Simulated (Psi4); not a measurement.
**UMN15/cc-pVTZ-F12 (density fitting, sweep point 2) run of C3H3 (propargyl radical)**

Aim: the energy change on altering one bond length of C3H3 (propargyl radical) at UMN15/cc-pVTZ-F12 (density fitting, sweep point 2), from 2 runs. 

The results are computed with Psi4 1.11.

### 1 The system as given

C3H3: 6 atoms, total charge 0, spin state doublet. SMILES: `[CH]=C=C`. Geometry: relaxed at PBE0-D4/def2-TZVP.

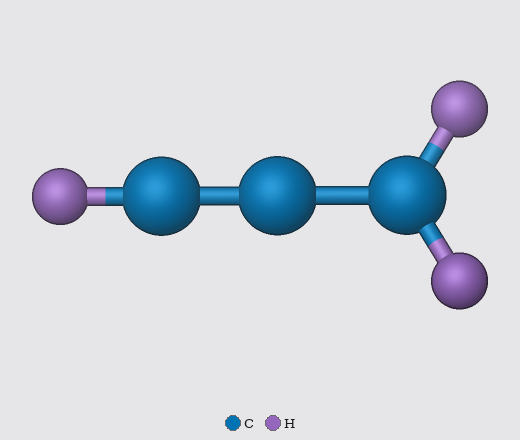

The structure, seen from a chosen angle (carbon blue, hydrogen purple).

### 2 A single-point energy at UMN15/cc-pVTZ-F12 (density fitting, sweep point 2)

The input, input.in:

```
memory 1600 mb

molecule m {
  0 2
  C     -1.297370    -0.372050    -0.660670
  C     -0.243330    -0.069800    -0.124030
  C      0.933680     0.267820     0.475340
  H     -2.216040    -0.635710    -1.128070
  H      1.865050     0.234380    -0.075790
  H      0.958010     0.575350     1.513210
  symmetry c1
}

set basis cc-pVTZ-F12
set reference uks
set puream true
set scf_type df
set dft_radial_points 99
set dft_spherical_points 590
set maxiter 100

e, wfn = energy('mn15', return_wfn=True)
```

Started as:

```sh
$ psi4 input.in input.out -n 1
```

input.out:

```text
[...]
  Running in c1 symmetry.
[...]
  Nuclear repulsion =   53.510885481215979
[...]
  Multiplicity = 2
[...]
  Nalpha       = 11
  Nbeta        = 10
[...]
    Number of basis functions: 213
[...]
   @DF-UKS iter   1:  -115.67509248738352   -5.88131e-01   3.10197e-03 DIIS/ADIIS
[...]
   @DF-UKS iter  10:  -115.90130338337690   -3.99790e-07   3.91009e-07 DIIS
[...]
   @S^2 Observed:                7.772350667E-01
[...]
    Orbital Energies [Eh]
    ---------------------
    Alpha Occupied:
       1A    -10.075989     2A    -10.060184     3A    -10.057397
       4A     -0.838236     5A     -0.749776     6A     -0.584349
       7A     -0.521007     8A     -0.499744     9A     -0.388728
      10A     -0.324852    11A     -0.250120
    Alpha Virtual:
      12A      0.046430    13A      0.048362    14A      0.051250
      15A      0.066747    16A      0.076545    17A      0.080723
      18A      0.103997    19A      0.104638    20A      0.117544
      21A      0.125745    22A      0.147300    23A      0.154783
      24A      0.157767    25A      0.160797    26A      0.174812
[...]
  @DF-UKS Final Energy:  -115.90130338337690
   => Energetics <=
    Nuclear Repulsion Energy =             53.5108854812159791
    One-Electron Energy =                -260.3958374440144325
    Two-Electron Energy =                 100.8573893498357421
    DFT Exchange-Correlation Energy =      -9.8737407704141873
    Empirical Dispersion Energy =           0.0000000000000000
    VV10 Nonlocal Energy =                  0.0000000000000000
    Total Energy =                       -115.9013033833768986
[...]
 Multipole Moments:
 ------------------------------------------------------------------------------------
     Multipole            Electronic (a.u.)      Nuclear  (a.u.)        Total (a.u.)
 ------------------------------------------------------------------------------------
 L = 1.  Multiply by 2.5417464519 to convert [e a0] to [Debye]
 Dipole X            :         -1.0094596            1.0499453            0.0404858
 Dipole Y            :         -0.2894662            0.3010061            0.0115399
 Dipole Z            :         -0.5142891            0.5350826            0.0207935
 Magnitude           :                                                    0.0469535
[...]
```

It took 3.4 min on 1 thread of Intel Xeon at 2.70GHz, shared host; peak memory 1.3 GiB.

### 3 The distorted shape at the same level

The input, input.in:

```
memory 1600 MB

molecule geom {
  0 2
  C     -1.316833    -0.618061    -1.490923
  C     -0.262793    -0.315811    -0.954283
  C      0.914217     0.021809    -0.354913
  H     -2.235503    -0.881721    -1.958323
  H      1.845587    -0.011631    -0.906043
  H      0.958010     0.575350     1.513210
  units angstrom
  symmetry c1
}

set basis cc-pVTZ-F12
set reference uks
set puream true
set scf_type df
set dft_radial_points 99
set dft_spherical_points 590
set maxiter 100

result = energy('mn15')
print_variables()
```

Started as:

```sh
$ psi4 input.in input.out -n 1
```

input.out:

```text
[...]
  Running in c1 symmetry.
[...]
  Nuclear repulsion =   51.547940812528857
[...]
  Multiplicity = 2
[...]
  Nalpha       = 11
  Nbeta        = 10
[...]
    Number of basis functions: 213
[...]
   @DF-UKS iter   1:  -115.39356941724596   -5.02293e-01   3.52910e-03 ADIIS/DIIS
[...]
   @DF-UKS iter  14:  -115.76888544342245   -4.31768e-07   8.88334e-07 DIIS
[...]
   @S^2 Observed:                9.214645854E-01
[...]
    Orbital Energies [Eh]
    ---------------------
    Alpha Occupied:
       1A    -10.122766     2A    -10.073158     3A    -10.069158
       4A     -0.844363     5A     -0.749256     6A     -0.590717
       7A     -0.528823     8A     -0.405560     9A     -0.398548
      10A     -0.309321    11A     -0.260981
    Alpha Virtual:
      12A     -0.074906    13A      0.046848    14A      0.050286
      15A      0.064254    16A      0.073813    17A      0.075419
      18A      0.091235    19A      0.102477    20A      0.111326
      21A      0.113493    22A      0.126671    23A      0.144751
      24A      0.153517    25A      0.154387    26A      0.176366
[...]
  @DF-UKS Final Energy:  -115.76888544342245
   => Energetics <=
    Nuclear Repulsion Energy =             51.5479408125288572
    One-Electron Energy =                -256.3042204421004726
    Two-Electron Energy =                  98.7706874789344624
    DFT Exchange-Correlation Energy =      -9.7832932927852898
    Empirical Dispersion Energy =           0.0000000000000000
    VV10 Nonlocal Energy =                  0.0000000000000000
    Total Energy =                       -115.7688854434224481
[...]
 Multipole Moments:
 ------------------------------------------------------------------------------------
     Multipole            Electronic (a.u.)      Nuclear  (a.u.)        Total (a.u.)
 ------------------------------------------------------------------------------------
 L = 1.  Multiply by 2.5417464519 to convert [e a0] to [Debye]
 Dipole X            :         -1.1839772            1.0667776           -0.1171995
 Dipole Y            :         -0.6086924            0.5137653           -0.0949271
 Dipole Z            :         -1.5215506            1.2531152           -0.2684354
 Magnitude           :                                                    0.3079033
[...]
```

It took 4 min on 1 thread of Intel Xeon at 2.70GHz, shared host; peak memory 1.2 GiB.

### 4 Outcome

Level: UMN15/cc-pVTZ-F12 (density fitting, sweep point 2).

```
                                                         quantity          value
                                        first shape: total energy  -115.90130 Eh
                                       first shape: dipole moment         0.12 D
                  first shape: HOMO energy (highest over α and β)       -6.81 eV
                   first shape: LUMO energy (lowest over α and β)       -1.94 eV
                                                first shape: ⟨S²⟩          0.777
                                    distorted shape: total energy  -115.76889 Eh
                                   distorted shape: dipole moment         0.78 D
              distorted shape: HOMO energy (highest over α and β)       -7.10 eV
               distorted shape: LUMO energy (lowest over α and β)       -2.04 eV
                                            distorted shape: ⟨S²⟩          0.921
energy change with the C3–H6 bond stretched from 1.083 to 1.949 Å       3.603 eV
```

In words: With the C3–H6 bond stretched from 1.083 to 1.949 Å the energy rises by 3.60 eV (348 kJ/mol). The first shape isn't relaxed at this level, so the change isn't measured from a minimum. ⟨S²⟩ (distorted shape) is 0.92 where a pure doublet has 0.75: the reference is spin-contaminated.
